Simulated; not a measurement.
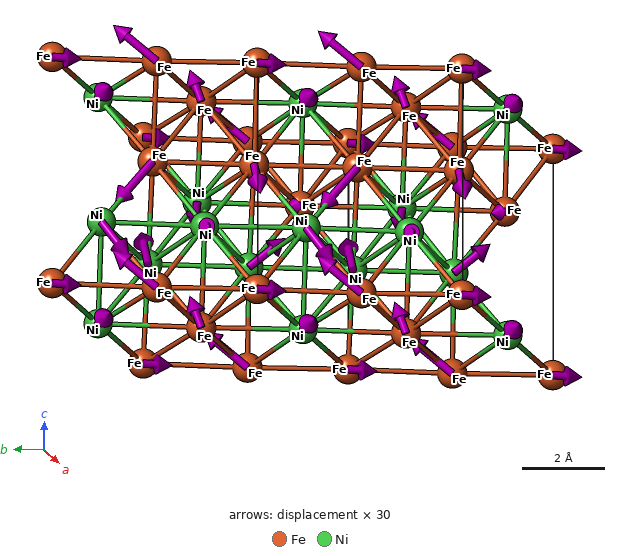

A relaxation of crystalline FeNi (a generated structure, set up in P1) (coarse preliminary run). The starting structure is drawn; purple arrows show the displacements (the part carried along by the change of the cell is left out), 30 times their true length.

The picture is a ball-and-stick view of the cell of the calculation, repeated 1 × 2 × 1 with one cell outlined, seen from a free direction.

Case: elements placed on the fcc lattice at random.

Level of theory: DFT PBE, scalar-relativistic, plane waves, PAW.

Input
```yaml
crystal:
  lattice:
    - [-3.54632298, -3.54632298, 0.0]
    - [0.0, 3.54632298, 3.54632298]
    - [-3.54632298, 3.54632298, -3.54632298]
  atoms:
    - { symbol: Fe, position: [0.9987975737, 0.0021199842, 0.0030133438], spin: 4.0 }
    - { symbol: Fe, position: [0.8343445372, 0.16359532, 0.6633726092], spin: 4.0 }
    - { symbol: Fe, position: [0.3371074523, 0.1670079105, 0.6672473333], spin: 4.0 }
    - { symbol: Fe, position: [0.5039901965, 0.4990774713, 0.9990365083], spin: 4.0 }
    - { symbol: Fe, position: [0.0014744551, 0.4939328998, 0.998591955], spin: 4.0 }
    - { symbol: Fe, position: [0.3346035972, 0.6613029017, 0.6686399458], spin: 4.0 }
    - { symbol: Ni, position: [0.5074895177, 0.0042297882, 0.0042232511], spin: 2.0 }
    - { symbol: Ni, position: [0.6688996743, 0.3393291987, 0.3288302266], spin: 2.0 }
    - { symbol: Ni, position: [0.1644135815, 0.3322256778, 0.3317640659], spin: 2.0 }
    - { symbol: Ni, position: [0.8302310225, 0.6637165455, 0.6646888604], spin: 2.0 }
    - { symbol: Ni, position: [0.6630742357, 0.8296797581, 0.3266476049], spin: 2.0 }
    - { symbol: Ni, position: [0.1678252689, 0.8373857358, 0.3379416083], spin: 2.0 }
  symmetry: { detect: false }
basis:
  ecutwfc: 420
kpoints:
  mp_grid: { grid: [3, 3, 2], shift: [0.0, 0.0, 0.5] }
hamiltonian:
  xc: pbe
scf:
  occupations: { method: gaussian, width: 0.1 }
  lower_state_search: "off"
output:
  forces: true
  stress: true
  eigenvalues: true
  populations: true
magnetization:
  spin_polarized: true
relax:
  adjacent_minimum: "off"
  f_tol: 0.04
  max_steps: 50
  cell: { stress_tol: 0.3 }
```

Run as
```bash
dft run input.yaml --threads 4 --pin off --max-ram 9216MiB --backend cpu --events-out ev --progress --plain --runs-dir out
```

What happened in the run?

Answer. The energy falls by 10.6 meV per atom in 3 accepted moves (4 points after the start). Largest force component: 0.57 eV/Å at the start, 0.0024 eV/Å at the end. The pressure goes from 4.26 to −0.02 GPa. At 1 point the geometry stayed and the basis and grid were re-selected for the new cell (energy shift of 0.1 meV per atom at most each time). The largest move relative to the cell is that of Fe6, 0.050 Å along [0 1 −1]. By element the largest moves are Fe 0.050 Å, Ni 0.044 Å. The drawn cell changes as follows: a = b 5.015 → 5.033 Å (+0.4 %), c 6.142 → 6.239 Å (+1.6 %); the volume changes by +2.3 %. Among the contacts that change: Fe4–Fe6 2.489 → 2.579 Å, Fe3–Fe4 2.497 → 2.581 Å, Fe4–Ni10 2.495 → 2.573 Å, Fe2–Fe5 2.510 → 2.581 Å. The space group (tolerance 0.01 Å) goes from P1 (No. 1) to P-3m1 (No. 164). The run took 76 s on 4 threads of Intel(R) Xeon(R) Platinum 8375C CPU @ 2.90GHz (Ice Lake), with other jobs on the host, peak memory 0.88 GiB.

Limits of the set-up: the k-point mesh is coarse for a cell with partly filled bands.
